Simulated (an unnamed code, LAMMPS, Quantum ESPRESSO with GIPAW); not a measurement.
# Reading the 29Si spectrum of a model silicate glass

The model is a silicate glass of 30 atoms, Si5K10O15, relaxed by DFT. Its 29Si parameters were calculated by GIPAW (PBE, shifts against TMS).

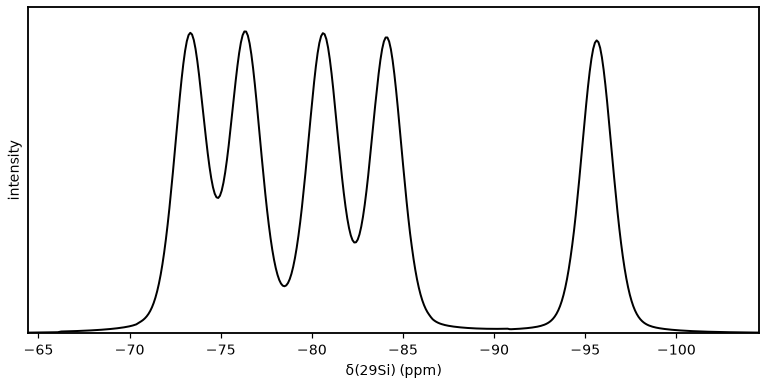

Simulated spectrum: 29Si MAS at 20 kHz, 11.7 T (99.0 MHz), lines broadened by 2 ppm; rigid lattice, with dipolar and J couplings left out. Well-separated maxima, weaker and overlapping ones left out (ppm: height): -73.3: 1.00, -76.3: 1.00, -80.6: 0.99, -84.1: 0.98, -95.6: 0.97.

| line | δ_iso (ppm) | span on the shift scale (ppm) |
| --- | --- | --- |
| 1 | -73.3 | 93.1 |
| 2 | -76.4 | 116.5 |
| 3 | -80.6 | 123.3 |
| 4 | -84.1 | 124.8 |
| 5 | -95.6 | 87.1 |

Which structural unit stands behind each line?

In the model: Q1: line 1; Q2: lines 2, 3, 4; Q3: line 5. Some classes lie closer than the error of the calculation, or overlap, so these parameters alone don't settle every line.

| atom | surroundings | further | mean bond (Å) | bridge angle (°) | δ_iso (ppm) |
| --- | --- | --- | --- | --- | --- |
| Si1 | Q1 | next 1 Si | 1.668 | 153 | -73.3 |
| Si4 | Q2 | next 2 Si | 1.660 | 139 | -76.4 |
| Si5 | Q2 | next 2 Si | 1.658 | 142 | -80.6 |
| Si2 | Q2 | next 2 Si | 1.657 | 148 | -84.1 |
| Si3 | Q3 | next 3 Si | 1.648 | 151 | -95.6 |

The mean 29Si shift falls with the number of bridging anions, by 7 to 15 ppm per bridge from Q1 to Q3, the order on which Qn assignments rest, though with so few atoms angles weigh in as well. The shares of structural units belong to this one small cell, cooled at 20 K/ps, and are not those of a real glass. The response used a single k-point, (¼, ¼, ¼). In tests on three oxide cells of about 25 atoms that left errors of 1 to 3.5 ppm on Si and Al, under 1 ppm on B, Li and H and 5 to 12 ppm on O (r.m.s., against a shifted 2×2×2 mesh); other nuclei were not tested. Spans missed by up to 10 ppm on Si and Al and by tens of ppm on O, so none are given for anions. The reference line of 29Si has a scatter of 1.4 ppm.

Measured cost of this study's runs, whether or not they are used above (PBE, K2SiO3, 30 atoms, k-mesh 1×1×1, cutoff 50 Ry), all on 4 MPI ranks of Arm Neoverse V2, shared host:

| program | run | wall time |
| --- | --- | --- |
| Quantum ESPRESSO's pw.x | SCF | 95 s |
| Quantum ESPRESSO's gipaw.x | NMR shieldings | 13 min |

Each time is that of one step. Some steps read the files of earlier runs, which need not all be listed here.

[Hosts, paths, dates, database ids (printed as entryN), source tags and the programs' standing remarks are cut or masked in the printed files.]

[Where a shifted k mesh is named, it is that of the shielding runs; field gradients and relaxations by the unnamed code can have run on the unshifted mesh.]

[This study's Quantum ESPRESSO runs used a patched development version (8.0dev).]
